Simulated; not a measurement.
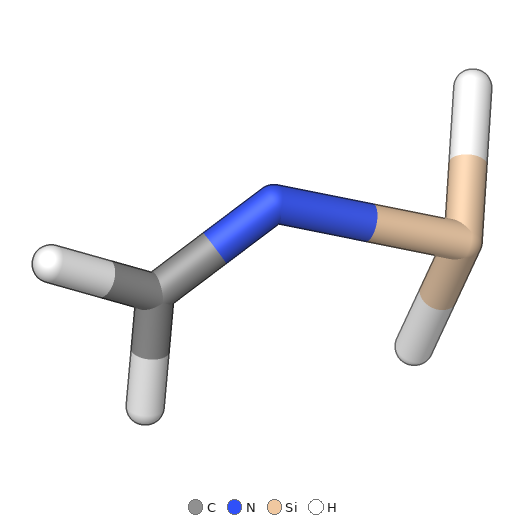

The structure as it stands in the input.

Input:

```yaml
crystal:
  periodic: [false, false, false]
  atoms:
    - {symbol: C, position_ang: [1.042681, 0.016593, 0.631949]}
    - {symbol: N, position_ang: [0.039872, -0.721742, 0.345392]}
    - {symbol: Si, position_ang: [-1.654699, -0.206579, -0.077621]}
    - {symbol: H, position_ang: [-1.784527, -1.067825, -1.359335]}
    - {symbol: H, position_ang: [-1.368926, 1.143265, -0.831919]}
    - {symbol: H, position_ang: [1.054828, 1.138549, 0.519059]}
    - {symbol: H, position_ang: [1.995638, -0.421111, 1.026911]}
basis:
  gaussian: {orbitals: def2-TZVPD}
total_charge: -1
hamiltonian: {xc: pbe0, dispersion: d4}
relax: {f_tol: 0.005, max_steps: 200}
```

It was started with:

```sh
dft run in.yaml --threads 2 --pin off --events-out ev --progress --plain --max-ram 4352MiB
```

Result (its end):

```
853 factors; their error is unknown
mean field -10463.91057931 eV, -384.5416210963 hartree, gradient 9.8e-6 eV, S^2 0.000000; 1 other end points of the search recorded, 0 dependent functions left out
the calculation of the forces begins
reference -10463.91061448 eV, -384.5416223887 hartree; 16, 16 occupied and 137, 137 virtual orbitals, 853 factors
Total energy: -10464.04182352 eV, -384.5464442320 hartree
Atom 0 at     1.018437     0.014091     0.622378 Å, force     0.000916    -0.001505     0.002284 eV/Å
Atom 1 at     0.038089    -0.729260     0.358650 Å, force    -0.003070    -0.000793    -0.003941 eV/Å
Atom 2 at    -1.628219    -0.203823    -0.075396 Å, force     0.001074     0.000107     0.001527 eV/Å
Atom 3 at    -1.762634    -1.049808    -1.346880 Å, force    -0.000062    -0.001142     0.000283 eV/Å
Atom 4 at    -1.320007     1.134031    -0.804673 Å, force     0.000643     0.000578     0.000022 eV/Å
Atom 5 at     1.011736     1.115807     0.494214 Å, force     0.000061     0.002317    -0.000635 eV/Å
Atom 6 at     1.967466    -0.399888     1.006142 Å, force     0.000437     0.000439     0.000460 eV/Å
Dipole moment:     0.760812     0.144438     0.109978 e Å
```

Timing: the PBE0-D4/def2-TZVPD run behind this (7 atoms in its input) took 23 s (wall time) on 2 threads of Arm Neoverse V2. The host was shared, so the time is rough. The program was a development build.
